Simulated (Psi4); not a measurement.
## Run report: Si₂H₆O₂ (charge +1), energy and gradient calculation

System: Si₂H₆O₂, charge +1, multiplicity 2.
Method: PBE/6-31G*, UKS (Psi4 1.11).

The geometry is that of the parent species in another charge or spin state. The geometry comes from this level: PBE0-D4/def2-TZVP.

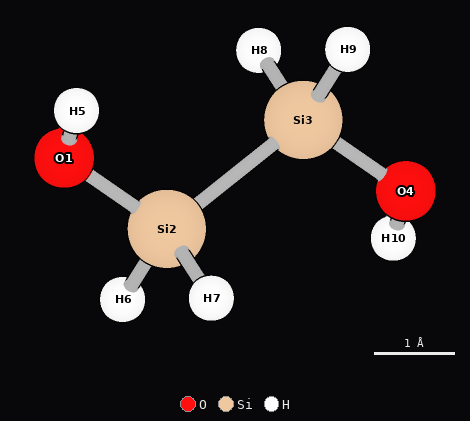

**Figure 1.** The structure (ball-and-stick view, seen at a tilt; atoms are numbered from 1 in the order of the input). Bond lengths as drawn: H–O 0.96 Å, H–Si 1.49 Å, O–Si 1.66 Å and Si–Si 2.36 Å.

**Input (run.py)**
```python
import numpy as np
from ase.calculators.psi4 import Psi4
from ase import Atoms

atoms = Atoms(['O', 'Si', 'Si', 'O', 'H', 'H', 'H', 'H', 'H', 'H'], positions=[
    [-1.023300, 1.887700, 1.029000],
    [0.114300, 0.686000, 0.959700],
    [-0.148600, -0.673600, -0.947700],
    [0.987200, -1.877000, -1.014900],
    [-1.013300, 2.545500, 0.332800],
    [-0.079100, -0.112900, 2.199100],
    [1.498300, 1.246700, 0.986300],
    [-1.533500, -1.232000, -0.975500],
    [0.047500, 0.124300, -2.187300],
    [0.975700, -2.534100, -0.318000],
])
calc = Psi4(atoms=atoms, method='pbe', basis='6-31G*', memory='1600MB', num_threads=1, charge=1, multiplicity=2, label='calc', reference='uks')
calc.psi4.set_options({'puream': True, 'e_convergence': 1e-09, 'd_convergence': 1e-08, 'scf_type': 'pk', 'dft_radial_points': 99, 'dft_spherical_points': 590, 'maxiter': 100})
atoms.calc = calc

forces = atoms.get_forces()
print(f'energy: {atoms.get_potential_energy():.6f} eV')
print('forces / eV A^-1')
print(np.round(forces, 5))
```

Launched with:
```bash
python run.py
```

**The program's output**
```
gradient() will perform analytic gradient computation.

   => Loading Basis Set <=

    Name: 6-31G*
    Role: ORBITAL
    Keyword: BASIS

         ---------------------------------------------------------
                                   SCF
                              UKS Reference
                        1 Threads,   1525 MiB Core
         ---------------------------------------------------------

  ==> Geometry <==

    Molecular point group: c1
    Full point group: C1

    Geometry (in Angstrom), charge = 1, multiplicity = 2:

       Center              X                  Y                   Z               Mass
    ------------   -----------------  -----------------  -----------------  -----------------
         O           -1.005827599958     1.881786081779     1.022627619532    15.994914619570
         SI           0.131772400042     0.680086081779     0.953327619532    27.976926534650
         SI          -0.131127599958    -0.679513918221    -0.954072380468    27.976926534650
         O            1.004672400042    -1.882913918221    -1.021272380468    15.994914619570
         H           -0.995827599958     2.539586081779     0.326427619532     1.007825032230
         H           -0.061627599958    -0.118813918221     2.192727619532     1.007825032230
         H            1.515772400042     1.240786081779     0.979927619532     1.007825032230
         H           -1.516027599958    -1.237913918221    -0.981872380468     1.007825032230
         H            0.064972400042     0.118386081779    -2.193672380468     1.007825032230
         H            0.993172400042    -2.540013918221    -0.324372380468     1.007825032230

  Running in c1 symmetry.

  Rotational constants: A =      0.39339  B =      0.06599  C =      0.05925 [cm^-1]
  Rotational constants: A =  11793.67412  B =   1978.47046  C =   1776.20187 [MHz]
  Nuclear repulsion =  221.901739804016700

  Charge       = 1
  Multiplicity = 2
  Electrons    = 49
  Nalpha       = 25
  Nbeta        = 24

  ==> Algorithm <==

  SCF Algorithm Type is PK.
  DIIS enabled.
  MOM disabled.
  Fractional occupation disabled.
  Guess Type is SAD.
  Energy threshold   = 1.00e-09
  Density threshold  = 1.00e-08
  Integral threshold = 1.00e-12

  ==> Primary Basis <==

  Basis Set: 6-31G*
    Blend: 6-31G*
    Number of shells: 40
    Number of basis functions: 76
    Number of Cartesian functions: 80
    Spherical Harmonics?: true
    Max angular momentum: 2

  ==> DFT Potential <==

   => LibXC <=

    Version 7.1.2

   => Composite Functional: PBE <=

    PBE GGA Exchange-Correlation Functional

    Deriv               =              1
    GGA                 =           TRUE
    Meta                =          FALSE

    Exchange Hybrid     =          FALSE
    MP2 Hybrid          =          FALSE

   => Exchange Functionals <=

    1.0000     XC_GGA_X_PBE

   => Correlation Functionals <=

    1.0000     XC_GGA_C_PBE

   => LibXC Density Thresholds  <==

    XC_GGA_C_PBE:  1.00E-12
    XC_GGA_X_PBE:  1.00E-15

   => Molecular Quadrature <=

    Radial Scheme          =       TREUTLER
    Pruning Scheme         =           NONE
    Nuclear Scheme         =       TREUTLER

    Blocking Scheme        =         OCTREE
    BS radius alpha        =              1
    Pruning alpha          =              1
    Radial Points          =             99
    Spherical Points       =            590
    Total Points           =         554369
    Total Blocks           =           3912
    Max Points             =            256
    Max Functions          =             73
    Weights Tolerance      =       1.00E-15

  ==> Integral Setup <==

  Using in-core PK algorithm.
   Calculation information:
      Number of atoms:                  10
      Number of AO shells:              40
      Number of primitives:            108
      Number of atomic orbitals:        80
      Number of basis functions:        76

      Integral cutoff                 1.00e-12
      Number of threads:                 1

  Performing in-core PK
  Using 8564402 doubles for integral storage.
  We computed 286534 shell quartets total.
  Whereas there are 336610 unique shell quartets.

  ==> DiskJK: Disk-Based J/K Matrices <==

    J tasked:                  Yes
    K tasked:                   No
    wK tasked:                  No
    Memory [MiB]:              254
    Schwarz Cutoff:          1E-12

  Cached 50.0% of DFT collocation blocks in 0.457 [GiB].

  Minimum eigenvalue in the overlap matrix is 6.8589630642E-03.
  Reciprocal condition number of the overlap matrix is 1.6254641873E-03.
    Using symmetric orthogonalization.

  ==> Pre-Iterations <==

  SCF Guess: Superposition of Atomic Densities via on-the-fly atomic UHF (no occupation information).

   -------------------------
    Irrep   Nso     Nmo
   -------------------------
     A         76      76
   -------------------------
    Total      76      76
   -------------------------

  ==> Iterations <==

                        Total Energy        Delta E     RMS |[F,P]|

   @UKS iter SAD:  -732.05412061680090   -7.32054e+02   0.00000e+00
   @UKS iter   1:  -731.93785713900434    1.16263e-01   1.16316e-02 DIIS/ADIIS
   @UKS iter   2:  -729.95894981325375    1.97891e+00   2.90790e-02 DIIS/ADIIS
   @UKS iter   3:  -732.22952143344673   -2.27057e+00   2.16933e-03 DIIS/ADIIS
   @UKS iter   4:  -732.23574793749583   -6.22650e-03   1.60227e-03 DIIS/ADIIS
   @UKS iter   5:  -732.24482048066307   -9.07254e-03   2.81402e-04 DIIS/ADIIS
   @UKS iter   6:  -732.24505950866990   -2.39028e-04   9.24089e-05 DIIS
   @UKS iter   7:  -732.24508090007339   -2.13914e-05   4.61502e-05 DIIS
   @UKS iter   8:  -732.24508482413432   -3.92406e-06   3.08842e-05 DIIS
   @UKS iter   9:  -732.24508779025416   -2.96612e-06   3.51379e-06 DIIS
   @UKS iter  10:  -732.24508786435968   -7.41055e-08   1.21616e-06 DIIS
   @UKS iter  11:  -732.24508787076002   -6.40034e-09   2.14705e-07 DIIS
   @UKS iter  12:  -732.24508787092816   -1.68143e-10   3.86590e-08 DIIS
   @UKS iter  13:  -732.24508787093180   -3.63798e-12   1.52939e-08 DIIS
   @UKS iter  14:  -732.24508787093316   -1.36424e-12   1.80257e-09 DIIS
  Energy and wave function converged.

  ==> Post-Iterations <==

   Electrons on quadrature grid:
      Nalpha   =   25.0000002156 ; deviation = 2.156e-07
      Nbeta    =   24.0000001341 ; deviation = 1.341e-07
      Ntotal   =   49.0000003497 ; deviation = 3.497e-07

   @Spin Contamination Metric:   1.878624134E-03
   @S^2 Expected:                7.500000000E-01
   @S^2 Observed:                7.518786241E-01
   @S   Expected:                5.000000000E-01
   @S   Observed:                5.000000000E-01

    Orbital Energies [Eh]
    ---------------------

    Alpha Occupied:

       1A    -65.649854     2A    -65.649828     3A    -19.013297
       4A    -19.013293     5A     -5.297352     6A     -5.297343
       7A     -3.710988     8A     -3.710512     9A     -3.708131
      10A     -3.708092    11A     -3.705144    12A     -3.705131
      13A     -1.152951    14A     -1.152340    15A     -0.756265
      16A     -0.724578    17A     -0.660154    18A     -0.617271
      19A     -0.561285    20A     -0.553758    21A     -0.543943
      22A     -0.537004    23A     -0.496202    24A     -0.491166
      25A     -0.466331

    Alpha Virtual:

      26A     -0.265943    27A     -0.199809    28A     -0.175759
      29A     -0.162204    30A     -0.119382    31A     -0.113757
      32A     -0.104140    33A     -0.079911    34A     -0.070225
      35A     -0.018855    36A      0.014897    37A      0.024058
      38A      0.030702    39A      0.056759    40A      0.105623
      41A      0.127592    42A      0.200007    43A      0.248416
      44A      0.266417    45A      0.318688    46A      0.383711
      47A      0.399629    48A      0.415851    49A      0.423374
      50A      0.509977    51A      0.545700    52A      0.578259
      53A      0.610769    54A      0.709527    55A      0.732317
      56A      0.737262    57A      0.764700    58A      0.775205
      59A      0.834254    60A      0.875280    61A      0.880333
      62A      0.891420    63A      0.952289    64A      0.954266
      65A      1.210402    66A      1.222724    67A      1.442102
      68A      1.448394    69A      1.544020    70A      1.545429
      71A      1.610592    72A      1.639531    73A      2.116264
      74A      2.116653    75A      2.269733    76A      2.280708

    Beta Occupied:

       1A    -65.649181     2A    -65.649155     3A    -19.008266
       4A    -19.008262     5A     -5.296544     6A     -5.296535
       7A     -3.709169     8A     -3.708873     9A     -3.707231
      10A     -3.707039    11A     -3.704794    12A     -3.704783
      13A     -1.142624    14A     -1.142020    15A     -0.746982
      16A     -0.720954    17A     -0.649241    18A     -0.610097
      19A     -0.554707    20A     -0.539378    21A     -0.534611
      22A     -0.521526    23A     -0.485002    24A     -0.484195

    Beta Virtual:

      25A     -0.438569    26A     -0.259579    27A     -0.190635
      28A     -0.166920    29A     -0.159802    30A     -0.112669
      31A     -0.109054    32A     -0.101067    33A     -0.075035
      34A     -0.067607    35A     -0.014476    36A      0.016709
      37A      0.028969    38A      0.034167    39A      0.063942
      40A      0.109294    41A      0.131131    42A      0.204333
      43A      0.253898    44A      0.275879    45A      0.326974
      46A      0.387658    47A      0.408038    48A      0.421248
      49A      0.428408    50A      0.516530    51A      0.549769
      52A      0.584085    53A      0.614310    54A      0.718320
      55A      0.745446    56A      0.750421    57A      0.774496
      58A      0.782474    59A      0.842291    60A      0.883193
      61A      0.890717    62A      0.897896    63A      0.956366
      64A      0.959538    65A      1.219348    66A      1.231626
      67A      1.454541    68A      1.460528    69A      1.551590
      70A      1.553203    71A      1.623052    72A      1.652177
      73A      2.123597    74A      2.123638    75A      2.274870
      76A      2.286145

    Final Occupation by Irrep:
              A
    DOCC [    24 ]
    SOCC [     1 ]
    NA   [    25 ]
    NB   [    24 ]

  @UKS Final Energy:  -732.24508787093316

   => Energetics <=

    Nuclear Repulsion Energy =            221.9017398040166995
    One-Electron Energy =               -1444.1422425912624021
    Two-Electron Energy =                 550.5174312158536623
    DFT Exchange-Correlation Energy =     -60.5220162995410647
    Empirical Dispersion Energy =           0.0000000000000000
    VV10 Nonlocal Energy =                  0.0000000000000000
    Total Energy =                       -732.2450878709331619

  UHF NO Occupations:
  HONO-2 :   23  A 1.9996840
  HONO-1 :   24  A 1.9996228
  HONO-0 :   25  A 1.0000000
  LUNO+0 :   26  A 0.0003772
  LUNO+1 :   27  A 0.0003160
  LUNO+2 :   28  A 0.0000798
  LUNO+3 :   29  A 0.0000620

Computation Completed

Properties will be evaluated at   0.000000,   0.000000,   0.000000 [a0]

Properties computed using the SCF density matrix

 Multipole Moments:

 ------------------------------------------------------------------------------------
     Multipole            Electronic (a.u.)      Nuclear  (a.u.)        Total (a.u.)
 ------------------------------------------------------------------------------------

 L = 1.  Multiply by 2.5417464519 to convert [e a0] to [Debye]
 Dipole X            :         -0.0010384            0.0004157           -0.0006226
 Dipole Y            :         -0.0008508            0.0018975            0.0010467
 Dipole Z            :          0.0005848           -0.0007918           -0.0002071
 Magnitude           :                                                    0.0012354

 ------------------------------------------------------------------------------------

	total time  =         24 seconds =       0.40 minutes

         ------------------------------------------------------------
                                   SCF GRAD
         ------------------------------------------------------------

  ==> Geometry <==

    Molecular point group: c1
    Full point group: C1

    Geometry (in Angstrom), charge = 1, multiplicity = 2:

       Center              X                  Y                   Z               Mass
    ------------   -----------------  -----------------  -----------------  -----------------
         O           -1.005827599958     1.881786081779     1.022627619532    15.994914619570
         SI           0.131772400042     0.680086081779     0.953327619532    27.976926534650
         SI          -0.131127599958    -0.679513918221    -0.954072380468    27.976926534650
         O            1.004672400042    -1.882913918221    -1.021272380468    15.994914619570
         H           -0.995827599958     2.539586081779     0.326427619532     1.007825032230
         H           -0.061627599958    -0.118813918221     2.192727619532     1.007825032230
         H            1.515772400042     1.240786081779     0.979927619532     1.007825032230
         H           -1.516027599958    -1.237913918221    -0.981872380468     1.007825032230
         H            0.064972400042     0.118386081779    -2.193672380468     1.007825032230
         H            0.993172400042    -2.540013918221    -0.324372380468     1.007825032230

  Nuclear repulsion =  221.901739804016700

  ==> Basis Set <==

  Basis Set: 6-31G*
    Blend: 6-31G*
    Number of shells: 40
    Number of basis functions: 76
    Number of Cartesian functions: 80
    Spherical Harmonics?: true
    Max angular momentum: 2

  ==> DirectJKGrad: Integral-Direct SCF Gradients <==

    Gradient:                    1
    J tasked:                  Yes
    K tasked:                   No
    wK tasked:                  No
    Integrals threads:           1
    Schwarz Cutoff:          1E-12

  ==> DFT Potential <==

   => LibXC <=

    Version 7.1.2

   => Composite Functional: PBE <=

    PBE GGA Exchange-Correlation Functional

    Deriv               =              1
    GGA                 =           TRUE
    Meta                =          FALSE

    Exchange Hybrid     =          FALSE
    MP2 Hybrid          =          FALSE

   => Exchange Functionals <=

    1.0000     XC_GGA_X_PBE

   => Correlation Functionals <=

    1.0000     XC_GGA_C_PBE

   => LibXC Density Thresholds  <==

    XC_GGA_C_PBE:  1.00E-12
    XC_GGA_X_PBE:  1.00E-15

   => Molecular Quadrature <=

    Radial Scheme          =       TREUTLER
    Pruning Scheme         =           NONE
    Nuclear Scheme         =       TREUTLER

    Blocking Scheme        =         OCTREE
    BS radius alpha        =              1
    Pruning alpha          =              1
    Radial Points          =             99
    Spherical Points       =            590
    Total Points           =         554369
    Total Blocks           =           3912
    Max Points             =            256
    Max Functions          =             73
    Weights Tolerance      =       1.00E-15

  -Total Gradient:
     Atom            X                  Y                   Z
    ------   -----------------  -----------------  -----------------
       1        0.007191936717     0.019675551280    -0.004204533338
       2       -0.011049515923    -0.015501451422    -0.041221757469
       3        0.011059045249     0.015462530459     0.041230075997
       4       -0.007252849061    -0.019591541992     0.004172840655
       5        0.000550399294    -0.022749410500     0.014034996538
       6        0.004218982856     0.006784152244     0.002744248340
       7       -0.004623245683     0.000515515095     0.011243876463
       8        0.004635764121    -0.000522456849    -0.011238400838
       9       -0.004221303099    -0.006780633551    -0.002743994618
      10       -0.000508075750     0.022708014667    -0.014017860941

	total time  =          5 seconds =       0.08 minutes
```

**Standard output**
```
energy: -19925.403751 eV
forces / eV A^-1
[[-0.36982 -1.01176  0.21621]
 [ 0.56819  0.79712  2.11971]
 [-0.56868 -0.79512 -2.12014]
 [ 0.37296  1.00744 -0.21458]
 [-0.0283   1.16982 -0.72171]
 [-0.21695 -0.34886 -0.14111]
 [ 0.23774 -0.02651 -0.57818]
 [-0.23838  0.02687  0.5779 ]
 [ 0.21707  0.34867  0.1411 ]
 [ 0.02613 -1.16769  0.72083]]
```

**Summary**

- outcome: converged
- total energy: −732.245088 hartree
- basis functions: 76
- largest force: 2.335 eV/Å
- ⟨S²⟩: 0.752
- hardware: 1 thread of AMD EPYC (Zen 5), 32 GiB of memory available, shared host
- wall time: 31 s
- peak memory: 0.8 GiB
